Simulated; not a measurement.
CmB, as given below.

```
Cm B
1.0
     3.54460    0.00000    0.00000
     0.00000   13.35089    0.00000
     0.00000    0.00000    3.16335
Cm B
4 4
Cartesian
  1.7723 1.6991 2.3725
  0.0000 4.9763 0.7908
  0.0000 8.3746 2.3725
  1.7723 11.6518 0.7908
  1.7723 6.3901 2.3725
  0.0000 0.2854 0.7908
  0.0000 13.0655 2.3725
  1.7723 6.9608 0.7908
```

Structure used: the input geometry of an electronic-structure calculation (not necessarily at equilibrium); the starting structure was generated, so it need not be a known form of this composition.

Predict the first 2 clear peaks of the X-ray G(r) with σ = 0.07 Å, and name the atom pairs.

Answer. 1. 2.74 Å: Cm–B at 2.66–2.76 Å
2. 3.16 Å: Cm–Cm at 3.16 Å

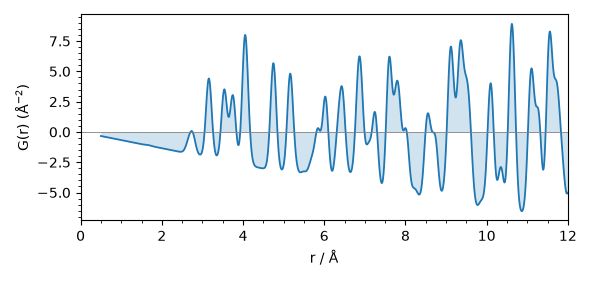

Computed X-ray G(r), with each pair weighted by the product of the atomic numbers (X-ray weights at Q = 0) and a uniform peak width σ = 0.07 Å. No termination ripples are included.

Time and hardware: the calculation behind this (4 atoms in its input, 2 SCF iterations) was stopped at its time limit after 68 s of wall time on 2 threads (processor not recorded). The program was a development build.
